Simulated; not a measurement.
## Electronic structure of YbSe in real space

```
Yb Se
1.0
     0.00000    5.96972   -5.96972
     5.96972    5.96972    0.00000
     5.96972    0.00000   -5.96972
Yb Se
8 8
Direct
  0.25000 0.75000 0.25000
  0.25000 0.25000 0.25000
  0.75000 0.75000 0.25000
  0.75000 0.25000 0.25000
  0.25000 0.75000 0.75000
  0.25000 0.25000 0.75000
  0.75000 0.75000 0.75000
  0.75000 0.25000 0.75000
  0.50000 0.50000 0.00000
  0.50000 0.00000 0.00000
  0.00000 0.50000 0.00000
  0.00000 0.00000 0.00000
  0.50000 0.50000 0.50000
  0.50000 0.00000 0.50000
  0.00000 0.50000 0.50000
  0.00000 0.00000 0.50000
```

Space group Fm-3m; a generated structure, not necessarily the stable one; built by placing these elements on a known structure type; computed without spin polarisation; Hubbard U of 6 eV on Yb f only.

The calculation used DFT PBE+U, scalar-relativistic, plane waves, PAW.

Core electrons are frozen (PAW), and the valence fields are smoothed inside the atomic spheres.

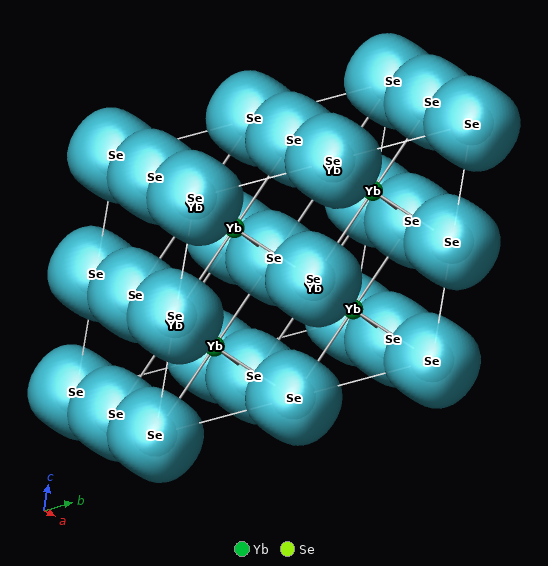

Figure 1. Isosurface of the ELF at 0.7 (cyan), seen slightly off an axis. Only the valence region is drawn (cores and ρ < 0.01 e/Å³ removed). Sticks mark near contacts.

> Describe the localisation domains.

The ELF exceeds this value in eight regions wrapped around Se (the valence shell of each), counted in one cell of 16 atoms. Any copies at cell faces, edges or corners count once.


Yb–Se (2.98 Å): the ELF is about 0.25 at the midpoint and 0.10 at its lowest between the atoms (no localised pair shows between them).

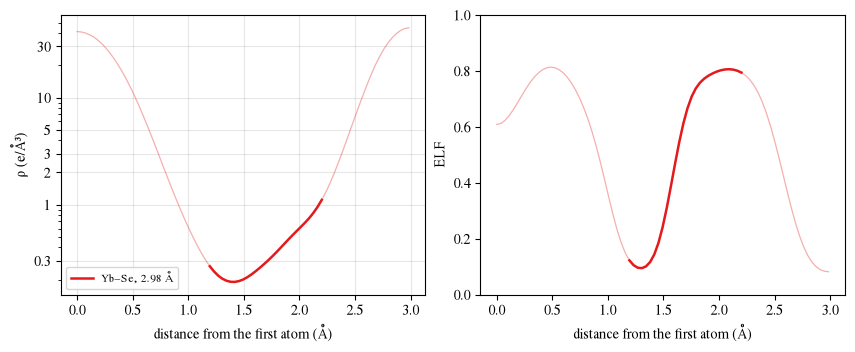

Figure 2. Valence pseudo-density and electron localisation function along straight lines between neighbouring atoms. Thin, pale parts lie inside the atomic spheres.

> What can be read from the curves?

Yb–Se (2.98 Å): ρ is about 0.2 e/Å³ halfway; the ELF is about 0.25 at the midpoint and 0.10 at its lowest between the atoms (no shared electron pair shows on this line).

> Does the calculation give a band gap?

It is gapped, with a Kohn–Sham gap of 1.2 eV on the k-point mesh (the band edges may lie off the mesh, which would make the gap smaller).

Time and hardware: the PBE+U single point behind this (16 atoms in its input) took 7.4 s of wall time on 8 threads of Intel Xeon Platinum 8488C (Sapphire Rapids), with a peak memory of 3.1 GiB. Command: `dft run input.yaml --threads 8 --pin off --max-ram 14336MiB --backend cpu --events-out ev --progress --plain --runs-dir out`. The host was shared with other jobs. The program was a development build.
